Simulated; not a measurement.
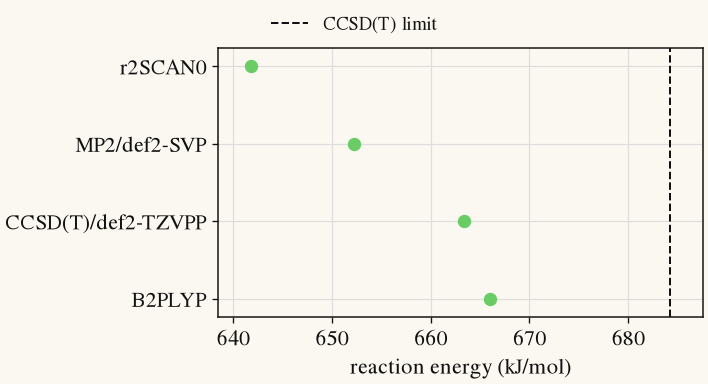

Electronic reaction energy of GeSiH₅OF (F[SiH2][O][GeH3]) → F ([F]) [doublet] + GeSiH₅O ([SiH2][O][GeH3]) [doublet] (SMILES in brackets) at several levels (functionals in def2-TZVPP unless a basis is named), isolated molecules at PBE0-D4 triple-zeta geometries, minima by their frequencies, no zero-point or thermal terms. The line is frozen-core CCSD(T) at the basis limit (MP2 extrapolated from triple and quadruple zeta, plus CCSD(T) less MP2 in a smaller set). B2PLYP holds a correlation term that converges slowly with the basis, so part of the distance to the limit is basis error. No dispersion term is added to B2PLYP. The distance of MP2/def2-SVP and CCSD(T)/def2-TZVPP to the limit includes basis error. The limit lies 20.8 kJ/mol from CCSD(T)/def2-TZVPP, so the line itself is uncertain by a part of that.

Q: What do zero-point energy and temperature add?

A: Zero-point change −14.1 kJ/mol; at 298.15 K and 1 bar the CCSD(T) limit plus thermal terms gives an enthalpy of reaction of 674.8 and a free energy of 631.1 kJ/mol (harmonic PBE0-D4 modes, ideal gas).

Q: What range do the values span, the line included?

A: From 641.9 kJ/mol (r2SCAN0) to 684.2 kJ/mol (CCSD(T) limit).

Caveats: no scalar relativity up to krypton; outer-core shells are correlated without core-valence functions, which makes the correlated values less sure; one conformer of each flexible molecule.
